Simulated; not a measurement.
## Run report: AlH$_{2}$OF, geometry relaxation (part 1 of 2)

- system: AlH$_{2}$OF
- method: RKS r2SCANh/cc-pVDZ

The run did not end well. The input holds or restrains some coordinates. It belongs to a series of runs on one base structure; here: pulled along the bonds that form and break, towards end B.

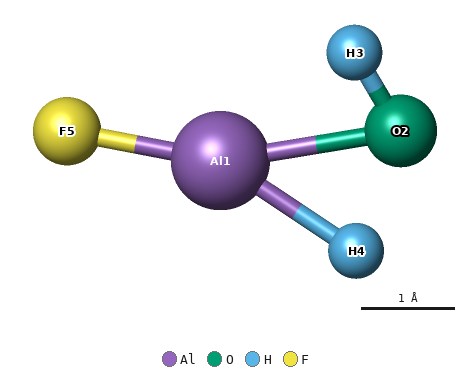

The starting structure (ball-and-stick view, seen at a tilt; atoms are numbered from 1 in the order of the input). Sticks mark near contacts.

**Input file**
```yaml
crystal:
  periodic: [false, false, false]
  atoms:
    - { symbol: Al, position_ang: [0.0, 0.0, 0.0] }
    - { symbol: O, position_ang: [1.2704, 0.0, 1.5187] }
    - { symbol: H, position_ang: [0.3609, -0.2814, 1.8559] }
    - { symbol: H, position_ang: [1.7458, 0.0, 0.2228] }
    - { symbol: F, position_ang: [-1.4635, 0.0, -0.845] }
basis:
  gaussian: { orbitals: cc-pVDZ }
hamiltonian:
  xc: r2scanh
relax:
  f_tol: 0.15
  max_steps: 25
  restrain:
    - { distance: [1, 3], at: 1.01, k: 30.0 }
    - { distance: [0, 1], at: 2.98, k: 30.0 }
    - { distance: [0, 3], at: 2.76, k: 30.0 }
```

Machine: 1 thread of Arm Neoverse V1, 24 GiB of memory available, shared host.

Command:
```bash
dft run input.yaml --threads 1 --pin off --max-ram 2048MiB --backend cpu --events-out ev --progress --plain --runs-dir out
```

**Output**
```
The last accepted step is kept in [file] (removed where the run ends without a failure and the disk answers)
Engine: dft, aarch64-unknown-linux-gnu
Functional definition: r2SCANh
  parameter a = 0.1
  parameter k0 = 0.174
  parameter k1 = 0.065
  parameter a1 = 4.9479
  exchange = (1 - a)*r2scan_x(k0 = k0, k1 = k1, a1 = a1) + a*exact_x
  correlation = r2scan_c
589 factors; integrals over basis functions are off by at most 5.4e-4 eV
mean field evaluation 1: about -11381.7396 eV, gradient 6.1e1 eV
mean field evaluation 2: about -11327.1905 eV, gradient 1.6e2 eV
mean field evaluation 4: about -11388.1963 eV, gradient 1.6e1 eV
mean field evaluation 8: about -11388.6728 eV, gradient 1.7e-1 eV
mean field -11388.67289387 eV, -418.5260093299 hartree, gradient 3.6e-5 eV, S^2 0.000000; 0 other end points of the search recorded, 0 dependent functions left out
the calculation of the forces begins
reference -11388.67290441 eV, -418.5260097174 hartree; 16, 16 occupied and 40, 40 virtual orbitals, 589 factors
relax step   1: F+E_penalty+E_count = -11388.67289387 eV  Δ(F+E_penalty+E_count) = +0.000e0 eV  max|allowed force component| = 1.908e0 eV/Å  E_restraint = 32.05884354 eV  max|allowed force component, restraints' pulls added| = 4.710e1 eV/Å  Δτ_max = 0.0000 Å  (25 SCF iters, accepted)
  distance O 1 - H 3 = 1.3803 Å
  distance Al 0 - O 1 = 1.9800 Å
  distance Al 0 - H 3 = 1.7600 Å
these checks for a lower state are left out or cut short: starts, cluster_reference, orbital_swaps, neighbouring_geometries, increment
589 factors; integrals over basis functions are off by at most 8.7e-4 eV
mean field evaluation 16: about -11387.3980 eV, gradient 1.1e1 eV
mean field -11388.16056542 eV, -418.5071816068 hartree, gradient 2.0e-5 eV, S^2 0.000000; 0 other end points of the search recorded, 0 dependent functions left out
[... from here on the field's lines of each further geometry are left out, up to the last ...]
relax step   2: F+E_penalty+E_count = -11388.16056542 eV  Δ(F+E_penalty+E_count) = +5.123e-1 eV  max|allowed force component| = 4.905e0 eV/Å  E_restraint = 16.28777781 eV  max|allowed force component, restraints' pulls added| = 2.956e1 eV/Å  Δτ_max = 0.1997 Å  (35 SCF iters, accepted)
relax step   3: F+E_penalty+E_count = -11388.17661169 eV  Δ(F+E_penalty+E_count) = -1.605e-2 eV  max|allowed force component| = 1.001e1 eV/Å  E_restraint = 5.41119534 eV  max|allowed force component, restraints' pulls added| = 1.339e1 eV/Å  Δτ_max = 0.1947 Å  (31 SCF iters, accepted)
relax step   4: F+E_penalty+E_count = -11389.72257339 eV  Δ(F+E_penalty+E_count) = -1.546e0 eV  max|allowed force component| = 7.525e0 eV/Å  E_restraint = 0.72149372 eV  max|allowed force component, restraints' pulls added| = 7.525e0 eV/Å  Δτ_max = 0.1950 Å  (29 SCF iters, accepted)
relax step   5: F+E_penalty+E_count = -11391.22758567 eV  Δ(F+E_penalty+E_count) = -1.505e0 eV  max|allowed force component| = 2.114e0 eV/Å  E_restraint = 0.02506510 eV  max|allowed force component, restraints' pulls added| = 2.157e0 eV/Å  Δτ_max = 0.1990 Å  (28 SCF iters, accepted)
relax step   6: F+E_penalty+E_count = -11391.40017150 eV  Δ(F+E_penalty+E_count) = -1.726e-1 eV  max|allowed force component| = 1.097e0 eV/Å  E_restraint = 0.01121817 eV  max|allowed force component, restraints' pulls added| = 7.078e-1 eV/Å  Δτ_max = 0.1996 Å  (28 SCF iters, accepted)
relax step   7: F+E_penalty+E_count = -11391.44684544 eV  Δ(F+E_penalty+E_count) = -4.667e-2 eV  max|allowed force component| = 9.016e-1 eV/Å  E_restraint = 0.01278229 eV  max|allowed force component, restraints' pulls added| = 3.093e-1 eV/Å  Δτ_max = 0.1177 Å  (28 SCF iters, accepted)
relax step   8: F+E_penalty+E_count = -11391.50736388 eV  Δ(F+E_penalty+E_count) = -6.052e-2 eV  max|allowed force component| = 8.058e-1 eV/Å  E_restraint = 0.01380417 eV  max|allowed force component, restraints' pulls added| = 5.583e-1 eV/Å  Δτ_max = 0.1997 Å  (29 SCF iters, accepted)
relax step   9: F+E_penalty+E_count = -11391.59124630 eV  Δ(F+E_penalty+E_count) = -8.388e-2 eV  max|allowed force component| = 5.954e-1 eV/Å  E_restraint = 0.01166707 eV  max|allowed force component, restraints' pulls added| = 2.366e-1 eV/Å  Δτ_max = 0.1998 Å  (29 SCF iters, accepted)
relax step  10: F+E_penalty+E_count = -11391.60610556 eV  Δ(F+E_penalty+E_count) = -1.486e-2 eV  max|allowed force component| = 7.699e-1 eV/Å  E_restraint = 0.01185896 eV  max|allowed force component, restraints' pulls added| = 2.403e-1 eV/Å  Δτ_max = 0.0435 Å  (24 SCF iters, accepted)
relax step  11: F+E_penalty+E_count = -11391.61661479 eV  Δ(F+E_penalty+E_count) = -1.051e-2 eV  max|allowed force component| = 9.998e-1 eV/Å  E_restraint = 0.01017615 eV  max|allowed force component, restraints' pulls added| = 4.771e-1 eV/Å  Δτ_max = 0.0563 Å  (27 SCF iters, accepted)
relax step  12: F+E_penalty+E_count = -11391.64012554 eV  Δ(F+E_penalty+E_count) = -2.351e-2 eV  max|allowed force component| = 1.053e0 eV/Å  E_restraint = 0.01269979 eV  max|allowed force component, restraints' pulls added| = 8.664e-1 eV/Å  Δτ_max = 0.1950 Å  (29 SCF iters, accepted)
relax step  13: F+E_penalty+E_count = -11391.67669378 eV  Δ(F+E_penalty+E_count) = -3.657e-2 eV  max|allowed force component| = 8.538e-1 eV/Å  E_restraint = 0.01100123 eV  max|allowed force component, restraints' pulls added| = 4.694e-1 eV/Å  Δτ_max = 0.1913 Å  (26 SCF iters, accepted)
relax step  14: F+E_penalty+E_count = -11391.67093666 eV  Δ(F+E_penalty+E_count) = +5.757e-3 eV  max|allowed force component| = 1.377e0 eV/Å  E_restraint = 0.00932199 eV  max|allowed force component, restraints' pulls added| = 1.003e0 eV/Å  Δτ_max = 0.1733 Å  (26 SCF iters, rejected (line search))
relax step  15: F+E_penalty+E_count = -11391.68771695 eV  Δ(F+E_penalty+E_count) = -1.102e-2 eV  max|allowed force component| = 7.898e-1 eV/Å  E_restraint = 0.01241261 eV  max|allowed force component, restraints' pulls added| = 3.364e-2 eV/Å  Δτ_max = 0.0828 Å  (27 SCF iters, accepted)
relax step  16: F+E_penalty+E_count = -11391.68888141 eV  Δ(F+E_penalty+E_count) = -1.164e-3 eV  max|allowed force component| = 8.403e-1 eV/Å  E_restraint = 0.01123774 eV  max|allowed force component, restraints' pulls added| = 4.105e-1 eV/Å  Δτ_max = 0.1000 Å  (27 SCF iters, accepted)
relax step  17: F+E_penalty+E_count = -11391.69684234 eV  Δ(F+E_penalty+E_count) = -7.961e-3 eV  max|allowed force component| = 7.745e-1 eV/Å  E_restraint = 0.01300650 eV  max|allowed force component, restraints' pulls added| = 3.203e-2 eV/Å  Δτ_max = 0.0665 Å  (24 SCF iters, accepted)
relax step  18: F+E_penalty+E_count = -11391.68720352 eV  Δ(F+E_penalty+E_count) = +9.639e-3 eV  max|allowed force component| = 1.161e0 eV/Å  E_restraint = 0.01289324 eV  max|allowed force component, restraints' pulls added| = 8.413e-1 eV/Å  Δτ_max = 0.1951 Å  (28 SCF iters, rejected (line search))
relax step  19: F+E_penalty+E_count = -11391.70066172 eV  Δ(F+E_penalty+E_count) = -3.819e-3 eV  max|allowed force component| = 6.917e-1 eV/Å  E_restraint = 0.01273563 eV  max|allowed force component, restraints' pulls added| = 1.486e-1 eV/Å  Δτ_max = 0.0942 Å  (27 SCF iters, accepted)
relax step  20: F+E_penalty+E_count = -11391.70433795 eV  Δ(F+E_penalty+E_count) = -3.676e-3 eV  max|allowed force component| = 8.800e-1 eV/Å  E_restraint = 0.01196848 eV  max|allowed force component, restraints' pulls added| = 3.470e-1 eV/Å  Δτ_max = 0.0955 Å  (28 SCF iters, accepted)
relax step  21: F+E_penalty+E_count = -11391.71099873 eV  Δ(F+E_penalty+E_count) = -6.661e-3 eV  max|allowed force component| = 1.029e0 eV/Å  E_restraint = 0.01112280 eV  max|allowed force component, restraints' pulls added| = 5.205e-1 eV/Å  Δτ_max = 0.1471 Å  (26 SCF iters, accepted)
relax step  22: F+E_penalty+E_count = -11391.70308650 eV  Δ(F+E_penalty+E_count) = +7.912e-3 eV  max|allowed force component| = 1.481e0 eV/Å  E_restraint = 0.00900013 eV  max|allowed force component, restraints' pulls added| = 1.153e0 eV/Å  Δτ_max = 0.1952 Å  (29 SCF iters, rejected (line search))
relax step  23: F+E_penalty+E_count = -11391.72762898 eV  Δ(F+E_penalty+E_count) = -1.663e-2 eV  max|allowed force component| = 8.789e-1 eV/Å  E_restraint = 0.01314237 eV  max|allowed force component, restraints' pulls added| = 2.578e-1 eV/Å  Δτ_max = 0.0969 Å  (27 SCF iters, accepted)
the calculation of the forces begins
reference -11391.74253611 eV, -418.6388166017 hartree; 16, 16 occupied and 40, 40 virtual orbitals, 589 factors
relax step  24: F+E_penalty+E_count = -11391.74252675 eV  Δ(F+E_penalty+E_count) = -1.490e-2 eV  max|allowed force component| = 8.595e-1 eV/Å  E_restraint = 0.01397441 eV  max|allowed force component, restraints' pulls added| = 2.837e-1 eV/Å  Δτ_max = 0.0980 Å  (27 SCF iters, accepted)
  distance O 1 - H 3 = 0.9840 Å
  distance Al 0 - O 1 = 2.9669 Å
  distance Al 0 - H 3 = 2.7691 Å
these checks for a lower state are left out or cut short: starts, cluster_reference, orbital_swaps, neighbouring_geometries, increment
589 factors; integrals over basis functions are off by at most 7.6e-4 eV
mean field -11391.76051109 eV, -418.6394771699 hartree, gradient 9.1e-6 eV, S^2 0.000000; 0 other end points of the search recorded, 0 dependent functions left out
the calculation of the forces begins
reference -11391.76052018 eV, -418.6394775040 hartree; 16, 16 occupied and 40, 40 virtual orbitals, 589 factors
relax step  25: F+E_penalty+E_count = -11391.76051109 eV  Δ(F+E_penalty+E_count) = -1.798e-2 eV  max|allowed force component| = 9.933e-1 eV/Å  E_restraint = 0.01271865 eV  max|allowed force component, restraints' pulls added| = 6.007e-1 eV/Å  Δτ_max = 0.1480 Å  (27 SCF iters, accepted)
  distance O 1 - H 3 = 0.9864 Å
  distance Al 0 - O 1 = 2.9677 Å
  distance Al 0 - H 3 = 2.7719 Å
```

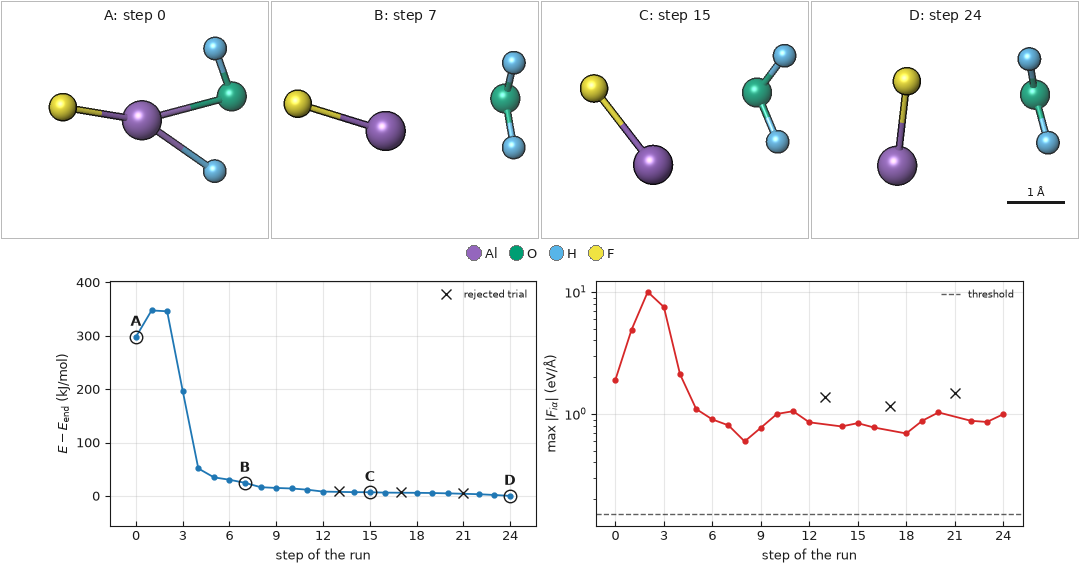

Frames of the restrained relaxation (ball-and-stick view, seen at a tilt) above the curves, on which the letters mark them (the first geometry is step 0 here and step 1 in the log).

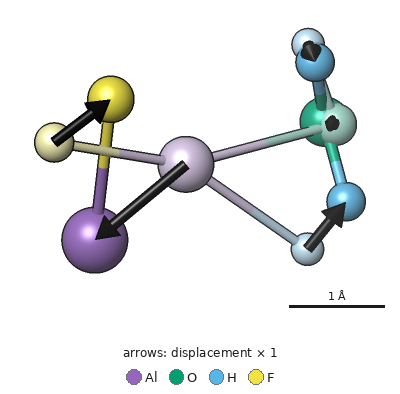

Start (faint) and end (solid) with the displacements as black arrows, at true length (ball-and-stick view, seen at a tilt). The two geometries are laid on each other by the best rigid fit. The relaxation stopped without meeting its thresholds, so the last structure isn't shown to be converged. Over 24 geometry steps the energy falls by 297.9 kJ/mol. Largest force component: 1.9 eV/Å at the start, 0.99 eV/Å at the end. The line search rejected the trial steps at points 13, 17, 21 (counted from 0) and went back. Al1 moves most after the best rigid fit: 1.25 Å. Largest moves by element: Al 1.25 Å, F 0.76 Å, H 0.65 Å, O 0.15 Å. Among the contacts that change: Al1–H4 1.760 → 2.772 Å, Al1–O2 1.980 → 2.968 Å, O2–H4 1.380 → 0.986 Å, Al1–F5 1.690 → 1.722 Å. New bonds form: O2–H4 (1.38 → 0.99 Å). Bonds break: Al1–H4 (1.76 → 2.77 Å), Al1–O2 (1.98 → 2.97 Å). (Atoms are counted from 1 in the order of the input.)

Timing: the r2SCANh/cc-pVDZ relaxation behind this (5 atoms in its input) lasted 63 s of wall time on one thread of Arm Neoverse V1. The machine was shared, and the program was a development build.
